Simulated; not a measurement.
# Molecular dynamics of CH7BrSn (part 1 of 3)

The run: molecular dynamics of CH7BrSn. Method and program: RKS PBE/def2-SVP.

The run did not end well. It belongs to a series of runs on one base structure; here: dynamics from the highest image of the converged band.

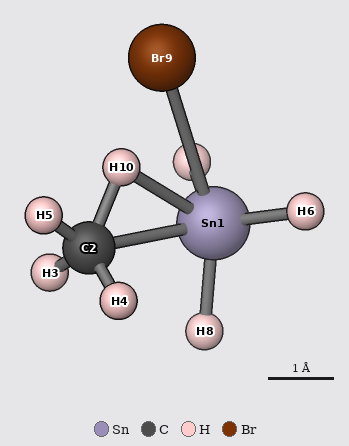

Figure 1. The input geometry (ball-and-stick view, seen at a tilt; atoms are numbered from 1 in the order of the input). Sticks mark near contacts.

### Input file
```yaml
crystal:
  periodic: [false, false, false]
  atoms:
    - { symbol: Sn, position_ang: [0.240991, 0.147222, -0.000826] }
    - { symbol: C, position_ang: [-0.03721, 0.055404, 2.389092] }
    - { symbol: H, position_ang: [-1.135912, -0.073576, 2.335034] }
    - { symbol: H, position_ang: [0.476567, -0.919564, 2.49664] }
    - { symbol: H, position_ang: [0.164644, 0.622674, 3.325562] }
    - { symbol: H, position_ang: [1.86397, -0.115817, -0.489127] }
    - { symbol: H, position_ang: [-0.766105, 1.316885, -0.747408] }
    - { symbol: H, position_ang: [-0.593698, -1.392616, -0.033362] }
    - { symbol: Br, position_ang: [1.468473, 2.6461, 1.323] }
    - { symbol: H, position_ang: [0.59978, 1.151086, 1.904997] }
basis:
  gaussian: { orbitals: def2-SVP }
hamiltonian:
  xc: pbe
md:
  timestep: 0.5
  n_steps: 192
  ensemble: nve
  temperature: 300.0
  initial_velocities: maxwell_boltzmann
  seed: 6937
```

Hardware: 2 threads of Intel Xeon @ 2.50GHz (Skylake/Cascade Lake), 189 GiB of memory available, shared host.

Launch command:
```bash
dft run input.yaml --threads 2 --pin off --max-ram 3072MiB --backend cpu --events-out ev --progress --plain --runs-dir out
```

### Output
```
Engine: dft, x86_64-unknown-linux-gnu
Functional definition: PBE
  parameter kappa = 0.804
  parameter beta = 0.06672455060314922
  exchange = pbe_x(kappa = kappa, mu = beta*pi^2/3)
  correlation = pbe_c(beta = beta)
1200 factors; their error is unknown
mean field evaluation 1: about -76998.8216 eV, gradient 5.0e1 eV
mean field evaluation 2: about -76986.1241 eV, gradient 7.6e1 eV
mean field evaluation 4: about -77005.1151 eV, gradient 5.8e0 eV
mean field evaluation 8: about -77005.1409 eV, gradient 1.6e-1 eV
mean field evaluation 16: about -77005.1410 eV, gradient 3.7e-5 eV
mean field -77005.14095103 eV, -2829.8867339911 hartree, gradient 3.7e-5 eV, S^2 0.000000; 0 other end points of the search recorded, 0 dependent functions left out
the calculation of the forces begins
reference -77005.14099274 eV, -2829.8867355239 hartree; 35, 35 occupied and 72, 72 virtual orbitals, 1200 factors
md step     0: t =     0.00 fs  T =   300.0 K  F+E_penalty+E_count = -77005.14095103 eV  E_kin = 0.310224 eV  conserved = -77004.83072703 eV  (26 SCF iters)
these checks for a lower state are left out or cut short: starts, cluster_reference, orbital_swaps, neighbouring_geometries, increment
1200 factors; their error is unknown
mean field -77005.13476285 eV, -2829.8865065799 hartree, gradient 2.7e-5 eV, S^2 0.000000; 0 other end points of the search recorded, 0 dependent functions left out
the calculation of the forces begins
reference -77005.13480460 eV, -2829.8865081139 hartree; 35, 35 occupied and 72, 72 virtual orbitals, 1200 factors
md step     1: t =     0.50 fs  T =   294.1 K  F+E_penalty+E_count = -77005.13476285 eV  E_kin = 0.304086 eV  conserved = -77004.83067648 eV  (30 SCF iters)
[... from here on the SCF iterations and repeated set-up lines of each step are left out, up to the last step ...]
md step     2: t =     1.00 fs  T =   277.6 K  F+E_penalty+E_count = -77005.11748391 eV  E_kin = 0.287092 eV  conserved = -77004.83039173 eV  (30 SCF iters)
md step     3: t =     1.50 fs  T =   255.1 K  F+E_penalty+E_count = -77005.09378981 eV  E_kin = 0.263844 eV  conserved = -77004.82994597 eV  (30 SCF iters)
md step     4: t =     2.00 fs  T =   233.3 K  F+E_penalty+E_count = -77005.07071894 eV  E_kin = 0.241200 eV  conserved = -77004.82951887 eV  (29 SCF iters)
md step     5: t =     2.50 fs  T =   218.2 K  F+E_penalty+E_count = -77005.05489988 eV  E_kin = 0.225585 eV  conserved = -77004.82931446 eV  (29 SCF iters)
md step     6: t =     3.00 fs  T =   212.8 K  F+E_penalty+E_count = -77005.04949122 eV  E_kin = 0.220061 eV  conserved = -77004.82943003 eV  (29 SCF iters)
md step     7: t =     3.50 fs  T =   215.6 K  F+E_penalty+E_count = -77005.05273503 eV  E_kin = 0.222948 eV  conserved = -77004.82978681 eV  (29 SCF iters)
md step     8: t =     4.00 fs  T =   221.4 K  F+E_penalty+E_count = -77005.05911327 eV  E_kin = 0.228924 eV  conserved = -77004.83018974 eV  (29 SCF iters)
md step     9: t =     4.50 fs  T =   224.2 K  F+E_penalty+E_count = -77005.06225990 eV  E_kin = 0.231803 eV  conserved = -77004.83045732 eV  (28 SCF iters)
md step    10: t =     5.00 fs  T =   219.8 K  F+E_penalty+E_count = -77005.05775098 eV  E_kin = 0.227242 eV  conserved = -77004.83050946 eV  (29 SCF iters)
md step    11: t =     5.50 fs  T =   207.0 K  F+E_penalty+E_count = -77005.04443279 eV  E_kin = 0.214063 eV  conserved = -77004.83036974 eV  (30 SCF iters)
md step    12: t =     6.00 fs  T =   187.7 K  F+E_penalty+E_count = -77005.02417397 eV  E_kin = 0.194056 eV  conserved = -77004.83011755 eV  (30 SCF iters)
md step    13: t =     6.50 fs  T =   165.2 K  F+E_penalty+E_count = -77005.00071077 eV  E_kin = 0.170872 eV  conserved = -77004.82983831 eV  (30 SCF iters)
md step    14: t =     7.00 fs  T =   143.8 K  F+E_penalty+E_count = -77004.97832234 eV  E_kin = 0.148724 eV  conserved = -77004.82959816 eV  (30 SCF iters)
md step    15: t =     7.50 fs  T =   127.0 K  F+E_penalty+E_count = -77004.96076015 eV  E_kin = 0.131322 eV  conserved = -77004.82943809 eV  (31 SCF iters)
md step    16: t =     8.00 fs  T =   117.2 K  F+E_penalty+E_count = -77004.95055427 eV  E_kin = 0.121176 eV  conserved = -77004.82937816 eV  (30 SCF iters)
md step    17: t =     8.50 fs  T =   115.3 K  F+E_penalty+E_count = -77004.94865587 eV  E_kin = 0.119232 eV  conserved = -77004.82942368 eV  (27 SCF iters)
md step    18: t =     9.00 fs  T =   120.7 K  F+E_penalty+E_count = -77004.95433648 eV  E_kin = 0.124768 eV  conserved = -77004.82956804 eV  (31 SCF iters)
md step    19: t =     9.50 fs  T =   131.0 K  F+E_penalty+E_count = -77004.96529834 eV  E_kin = 0.135506 eV  conserved = -77004.82979279 eV  (31 SCF iters)
md step    20: t =    10.00 fs  T =   143.1 K  F+E_penalty+E_count = -77004.97799878 eV  E_kin = 0.147936 eV  conserved = -77004.83006304 eV  (30 SCF iters)
md step    21: t =    10.50 fs  T =   152.7 K  F+E_penalty+E_count = -77004.98824000 eV  E_kin = 0.157916 eV  conserved = -77004.83032410 eV  (30 SCF iters)
md step    22: t =    11.00 fs  T =   156.2 K  F+E_penalty+E_count = -77004.99206761 eV  E_kin = 0.161566 eV  conserved = -77004.83050185 eV  (30 SCF iters)
md step    23: t =    11.50 fs  T =   151.3 K  F+E_penalty+E_count = -77004.98693529 eV  E_kin = 0.156417 eV  conserved = -77004.83051878 eV  (30 SCF iters)
md step    24: t =    12.00 fs  T =   137.8 K  F+E_penalty+E_count = -77004.97286795 eV  E_kin = 0.142539 eV  conserved = -77004.83032938 eV  (30 SCF iters)
md step    25: t =    12.50 fs  T =   119.0 K  F+E_penalty+E_count = -77004.95306877 eV  E_kin = 0.123101 eV  conserved = -77004.82996783 eV  (30 SCF iters)
md step    26: t =    13.00 fs  T =   100.3 K  F+E_penalty+E_count = -77004.93329325 eV  E_kin = 0.103724 eV  conserved = -77004.82956885 eV  (30 SCF iters)
md step    27: t =    13.50 fs  T =    87.4 K  F+E_penalty+E_count = -77004.91974242 eV  E_kin = 0.090422 eV  conserved = -77004.82932033 eV  (30 SCF iters)
md step    28: t =    14.00 fs  T =    84.0 K  F+E_penalty+E_count = -77004.91623329 eV  E_kin = 0.086881 eV  conserved = -77004.82935229 eV  (29 SCF iters)
md step    29: t =    14.50 fs  T =    89.6 K  F+E_penalty+E_count = -77004.92227410 eV  E_kin = 0.092629 eV  conserved = -77004.82964482 eV  (29 SCF iters)
md step    30: t =    15.00 fs  T =    99.9 K  F+E_penalty+E_count = -77004.93335995 eV  E_kin = 0.103319 eV  conserved = -77004.83004141 eV  (30 SCF iters)
md step    31: t =    15.50 fs  T =   109.2 K  F+E_penalty+E_count = -77004.94329752 eV  E_kin = 0.112942 eV  conserved = -77004.83035586 eV  (30 SCF iters)
md step    32: t =    16.00 fs  T =   112.7 K  F+E_penalty+E_count = -77004.94702498 eV  E_kin = 0.116549 eV  conserved = -77004.83047627 eV  (30 SCF iters)
md step    33: t =    16.50 fs  T =   108.3 K  F+E_penalty+E_count = -77004.94238867 eV  E_kin = 0.111993 eV  conserved = -77004.83039537 eV  (30 SCF iters)
md step    34: t =    17.00 fs  T =    96.9 K  F+E_penalty+E_count = -77004.93036166 eV  E_kin = 0.100185 eV  conserved = -77004.83017704 eV  (30 SCF iters)
md step    35: t =    17.50 fs  T =    81.5 K  F+E_penalty+E_count = -77004.91414063 eV  E_kin = 0.084234 eV  conserved = -77004.82990615 eV  (29 SCF iters)
md step    36: t =    18.00 fs  T =    66.0 K  F+E_penalty+E_count = -77004.89785381 eV  E_kin = 0.068199 eV  conserved = -77004.82965518 eV  (27 SCF iters)
md step    37: t =    18.50 fs  T =    54.1 K  F+E_penalty+E_count = -77004.88540847 eV  E_kin = 0.055936 eV  conserved = -77004.82947217 eV  (30 SCF iters)
md step    38: t =    19.00 fs  T =    48.7 K  F+E_penalty+E_count = -77004.87969168 eV  E_kin = 0.050309 eV  conserved = -77004.82938298 eV  (30 SCF iters)
md step    39: t =    19.50 fs  T =    51.0 K  F+E_penalty+E_count = -77004.88212253 eV  E_kin = 0.052726 eV  conserved = -77004.82939681 eV  (30 SCF iters)
md step    40: t =    20.00 fs  T =    60.9 K  F+E_penalty+E_count = -77004.89248193 eV  E_kin = 0.062971 eV  conserved = -77004.82951094 eV  (30 SCF iters)
md step    41: t =    20.50 fs  T =    76.6 K  F+E_penalty+E_count = -77004.90895911 eV  E_kin = 0.079249 eV  conserved = -77004.82971061 eV  (30 SCF iters)
md step    42: t =    21.00 fs  T =    95.2 K  F+E_penalty+E_count = -77004.92841205 eV  E_kin = 0.098447 eV  conserved = -77004.82996535 eV  (30 SCF iters)
md step    43: t =    21.50 fs  T =   112.8 K  F+E_penalty+E_count = -77004.94689019 eV  E_kin = 0.116666 eV  conserved = -77004.83022401 eV  (30 SCF iters)
md step    44: t =    22.00 fs  T =   125.8 K  F+E_penalty+E_count = -77004.96047750 eV  E_kin = 0.130063 eV  conserved = -77004.83041464 eV  (30 SCF iters)
md step    45: t =    22.50 fs  T =   131.5 K  F+E_penalty+E_count = -77004.96642832 eV  E_kin = 0.135970 eV  conserved = -77004.83045869 eV  (30 SCF iters)
md step    46: t =    23.00 fs  T =   129.6 K  F+E_penalty+E_count = -77004.96434950 eV  E_kin = 0.134044 eV  conserved = -77004.83030599 eV  (29 SCF iters)
md step    47: t =    23.50 fs  T =   122.7 K  F+E_penalty+E_count = -77004.95688505 eV  E_kin = 0.126903 eV  conserved = -77004.82998192 eV  (29 SCF iters)
md step    48: t =    24.00 fs  T =   115.7 K  F+E_penalty+E_count = -77004.94922249 eV  E_kin = 0.119611 eV  conserved = -77004.82961159 eV  (29 SCF iters)
md step    49: t =    24.50 fs  T =   113.9 K  F+E_penalty+E_count = -77004.94713105 eV  E_kin = 0.117755 eV  conserved = -77004.82937645 eV  (28 SCF iters)
md step    50: t =    25.00 fs  T =   120.7 K  F+E_penalty+E_count = -77004.95422573 eV  E_kin = 0.124819 eV  conserved = -77004.82940718 eV  (28 SCF iters)
md step    51: t =    25.50 fs  T =   135.7 K  F+E_penalty+E_count = -77004.97003263 eV  E_kin = 0.140341 eV  conserved = -77004.82969142 eV  (28 SCF iters)
md step    52: t =    26.00 fs  T =   154.8 K  F+E_penalty+E_count = -77004.99017809 eV  E_kin = 0.160096 eV  conserved = -77004.83008188 eV  (29 SCF iters)
md step    53: t =    26.50 fs  T =   172.3 K  F+E_penalty+E_count = -77005.00857759 eV  E_kin = 0.178179 eV  conserved = -77004.83039832 eV  (29 SCF iters)
md step    54: t =    27.00 fs  T =   183.4 K  F+E_penalty+E_count = -77005.02015930 eV  E_kin = 0.189629 eV  conserved = -77004.83053054 eV  (29 SCF iters)
md step    55: t =    27.50 fs  T =   185.8 K  F+E_penalty+E_count = -77005.02260855 eV  E_kin = 0.192139 eV  conserved = -77004.83046949 eV  (28 SCF iters)
md step    56: t =    28.00 fs  T =   180.2 K  F+E_penalty+E_count = -77005.01660980 eV  E_kin = 0.186335 eV  conserved = -77004.83027497 eV  (30 SCF iters)
md step    57: t =    28.50 fs  T =   169.2 K  F+E_penalty+E_count = -77005.00500647 eV  E_kin = 0.174981 eV  conserved = -77004.83002574 eV  (30 SCF iters)
md step    58: t =    29.00 fs  T =   156.5 K  F+E_penalty+E_count = -77004.99160135 eV  E_kin = 0.161813 eV  conserved = -77004.82978803 eV  (30 SCF iters)
md step    59: t =    29.50 fs  T =   145.5 K  F+E_penalty+E_count = -77004.98010463 eV  E_kin = 0.150500 eV  conserved = -77004.82960478 eV  (31 SCF iters)
md step    60: t =    30.00 fs  T =   139.2 K  F+E_penalty+E_count = -77004.97341515 eV  E_kin = 0.143915 eV  conserved = -77004.82949982 eV  (30 SCF iters)
md step    61: t =    30.50 fs  T =   139.0 K  F+E_penalty+E_count = -77004.97320366 eV  E_kin = 0.143719 eV  conserved = -77004.82948468 eV  (31 SCF iters)
md step    62: t =    31.00 fs  T =   145.2 K  F+E_penalty+E_count = -77004.97970894 eV  E_kin = 0.150147 eV  conserved = -77004.82956221 eV  (30 SCF iters)
md step    63: t =    31.50 fs  T =   156.6 K  F+E_penalty+E_count = -77004.99169415 eV  E_kin = 0.161968 eV  conserved = -77004.82972577 eV  (31 SCF iters)
md step    64: t =    32.00 fs  T =   170.8 K  F+E_penalty+E_count = -77005.00657793 eV  E_kin = 0.176624 eV  conserved = -77004.82995394 eV  (31 SCF iters)
md step    65: t =    32.50 fs  T =   184.3 K  F+E_penalty+E_count = -77005.02081486 eV  E_kin = 0.190611 eV  conserved = -77004.83020361 eV  (31 SCF iters)
md step    66: t =    33.00 fs  T =   193.6 K  F+E_penalty+E_count = -77005.03061304 eV  E_kin = 0.200205 eV  conserved = -77004.83040820 eV  (31 SCF iters)
md step    67: t =    33.50 fs  T =   195.8 K  F+E_penalty+E_count = -77005.03299850 eV  E_kin = 0.202511 eV  conserved = -77004.83048771 eV  (31 SCF iters)
md step    68: t =    34.00 fs  T =   190.2 K  F+E_penalty+E_count = -77005.02703427 eV  E_kin = 0.196654 eV  conserved = -77004.83038001 eV  (31 SCF iters)
md step    69: t =    34.50 fs  T =   178.5 K  F+E_penalty+E_count = -77005.01469577 eV  E_kin = 0.184606 eV  conserved = -77004.83008987 eV  (29 SCF iters)
md step    70: t =    35.00 fs  T =   165.3 K  F+E_penalty+E_count = -77005.00069600 eV  E_kin = 0.170975 eV  conserved = -77004.82972054 eV  (30 SCF iters)
md step    71: t =    35.50 fs  T =   156.1 K  F+E_penalty+E_count = -77004.99083292 eV  E_kin = 0.161386 eV  conserved = -77004.82944732 eV  (29 SCF iters)
md step    72: t =    36.00 fs  T =   154.6 K  F+E_penalty+E_count = -77004.98932896 eV  E_kin = 0.159911 eV  conserved = -77004.82941782 eV  (29 SCF iters)
md step    73: t =    36.50 fs  T =   161.5 K  F+E_penalty+E_count = -77004.99663653 eV  E_kin = 0.166988 eV  conserved = -77004.82964871 eV  (29 SCF iters)
md step    74: t =    37.00 fs  T =   173.3 K  F+E_penalty+E_count = -77005.00919257 eV  E_kin = 0.179179 eV  conserved = -77004.83001377 eV  (28 SCF iters)
md step    75: t =    37.50 fs  T =   184.7 K  F+E_penalty+E_count = -77005.02129523 eV  E_kin = 0.190961 eV  conserved = -77004.83033450 eV  (29 SCF iters)
md step    76: t =    38.00 fs  T =   190.8 K  F+E_penalty+E_count = -77005.02779558 eV  E_kin = 0.197306 eV  conserved = -77004.83048925 eV  (31 SCF iters)
md step    77: t =    38.50 fs  T =   189.1 K  F+E_penalty+E_count = -77005.02600654 eV  E_kin = 0.195550 eV  conserved = -77004.83045686 eV  (31 SCF iters)
md step    78: t =    39.00 fs  T =   179.7 K  F+E_penalty+E_count = -77005.01613558 eV  E_kin = 0.185847 eV  conserved = -77004.83028879 eV  (31 SCF iters)
md step    79: t =    39.50 fs  T =   164.9 K  F+E_penalty+E_count = -77005.00057915 eV  E_kin = 0.170520 eV  conserved = -77004.83005946 eV  (31 SCF iters)
md step    80: t =    40.00 fs  T =   147.9 K  F+E_penalty+E_count = -77004.98280098 eV  E_kin = 0.152969 eV  conserved = -77004.82983175 eV  (31 SCF iters)
md step    81: t =    40.50 fs  T =   132.2 K  F+E_penalty+E_count = -77004.96633073 eV  E_kin = 0.136683 eV  conserved = -77004.82964754 eV  (31 SCF iters)
md step    82: t =    41.00 fs  T =   120.4 K  F+E_penalty+E_count = -77004.95406745 eV  E_kin = 0.124537 eV  conserved = -77004.82953094 eV  (31 SCF iters)
md step    83: t =    41.50 fs  T =   114.5 K  F+E_penalty+E_count = -77004.94785281 eV  E_kin = 0.118356 eV  conserved = -77004.82949690 eV  (31 SCF iters)
md step    84: t =    42.00 fs  T =   114.8 K  F+E_penalty+E_count = -77004.94821744 eV  E_kin = 0.118665 eV  conserved = -77004.82955260 eV  (31 SCF iters)
md step    85: t =    42.50 fs  T =   120.5 K  F+E_penalty+E_count = -77004.95426780 eV  E_kin = 0.124572 eV  conserved = -77004.82969545 eV  (31 SCF iters)
md step    86: t =    43.00 fs  T =   129.4 K  F+E_penalty+E_count = -77004.96375341 eV  E_kin = 0.133847 eV  conserved = -77004.82990616 eV  (30 SCF iters)
md step    87: t =    43.50 fs  T =   138.6 K  F+E_penalty+E_count = -77004.97341466 eV  E_kin = 0.143274 eV  conserved = -77004.83014077 eV  (31 SCF iters)
md step    88: t =    44.00 fs  T =   144.5 K  F+E_penalty+E_count = -77004.97970954 eV  E_kin = 0.149380 eV  conserved = -77004.83032995 eV  (31 SCF iters)
md step    89: t =    44.50 fs  T =   144.6 K  F+E_penalty+E_count = -77004.97990724 eV  E_kin = 0.149513 eV  conserved = -77004.83039377 eV  (31 SCF iters)
md step    90: t =    45.00 fs  T =   138.3 K  F+E_penalty+E_count = -77004.97329681 eV  E_kin = 0.143020 eV  conserved = -77004.83027720 eV  (31 SCF iters)
md step    91: t =    45.50 fs  T =   127.6 K  F+E_penalty+E_count = -77004.96195252 eV  E_kin = 0.131955 eV  conserved = -77004.82999791 eV  (30 SCF iters)
md step    92: t =    46.00 fs  T =   116.7 K  F+E_penalty+E_count = -77004.95036973 eV  E_kin = 0.120701 eV  conserved = -77004.82966846 eV  (30 SCF iters)
md step    93: t =    46.50 fs  T =   110.5 K  F+E_penalty+E_count = -77004.94370152 eV  E_kin = 0.114249 eV  conserved = -77004.82945259 eV  (28 SCF iters)
md step    94: t =    47.00 fs  T =   112.0 K  F+E_penalty+E_count = -77004.94529180 eV  E_kin = 0.115828 eV  conserved = -77004.82946352 eV  (29 SCF iters)
md step    95: t =    47.50 fs  T =   121.2 K  F+E_penalty+E_count = -77004.95499575 eV  E_kin = 0.125313 eV  conserved = -77004.82968300 eV  (30 SCF iters)
md step    96: t =    48.00 fs  T =   134.9 K  F+E_penalty+E_count = -77004.96943908 eV  E_kin = 0.139459 eV  conserved = -77004.82998002 eV  (29 SCF iters)
md step    97: t =    48.50 fs  T =   148.7 K  F+E_penalty+E_count = -77004.98395548 eV  E_kin = 0.153746 eV  conserved = -77004.83020953 eV  (28 SCF iters)
md step    98: t =    49.00 fs  T =   159.1 K  F+E_penalty+E_count = -77004.99478998 eV  E_kin = 0.164493 eV  conserved = -77004.83029733 eV  (28 SCF iters)
md step    99: t =    49.50 fs  T =   164.4 K  F+E_penalty+E_count = -77005.00030229 eV  E_kin = 0.170048 eV  conserved = -77004.83025380 eV  (28 SCF iters)
md step   100: t =    50.00 fs  T =   165.2 K  F+E_penalty+E_count = -77005.00091811 eV  E_kin = 0.170788 eV  conserved = -77004.83013006 eV  (29 SCF iters)
md step   101: t =    50.50 fs  T =   162.9 K  F+E_penalty+E_count = -77004.99839849 eV  E_kin = 0.168421 eV  conserved = -77004.82997737 eV  (29 SCF iters)
md step   102: t =    51.00 fs  T =   159.8 K  F+E_penalty+E_count = -77004.99506384 eV  E_kin = 0.165237 eV  conserved = -77004.82982733 eV  (28 SCF iters)
md step   103: t =    51.50 fs  T =   158.2 K  F+E_penalty+E_count = -77004.99327006 eV  E_kin = 0.163572 eV  conserved = -77004.82969801 eV  (28 SCF iters)
md step   104: t =    52.00 fs  T =   160.0 K  F+E_penalty+E_count = -77004.99508403 eV  E_kin = 0.165479 eV  conserved = -77004.82960529 eV  (28 SCF iters)
md step   105: t =    52.50 fs  T =   166.8 K  F+E_penalty+E_count = -77005.00200535 eV  E_kin = 0.172436 eV  conserved = -77004.82956982 eV  (29 SCF iters)
md step   106: t =    53.00 fs  T =   178.9 K  F+E_penalty+E_count = -77005.01464964 eV  E_kin = 0.185038 eV  conserved = -77004.82961171 eV  (29 SCF iters)
md step   107: t =    53.50 fs  T =   196.0 K  F+E_penalty+E_count = -77005.03244415 eV  E_kin = 0.202699 eV  conserved = -77004.82974482 eV  (29 SCF iters)
md step   108: t =    54.00 fs  T =   216.1 K  F+E_penalty+E_count = -77005.05345206 eV  E_kin = 0.223487 eV  conserved = -77004.82996523 eV  (29 SCF iters)
md step   109: t =    54.50 fs  T =   236.2 K  F+E_penalty+E_count = -77005.07448050 eV  E_kin = 0.244236 eV  conserved = -77004.83024415 eV  (29 SCF iters)
```

The PBE/def2-SVP dynamics run behind this (10 atoms in its input) was stopped at its time limit after 17 min of wall time on 2 threads of Intel Xeon at 2.5 GHz (Skylake/Cascade Lake). The machine was shared, and the program was a development build.
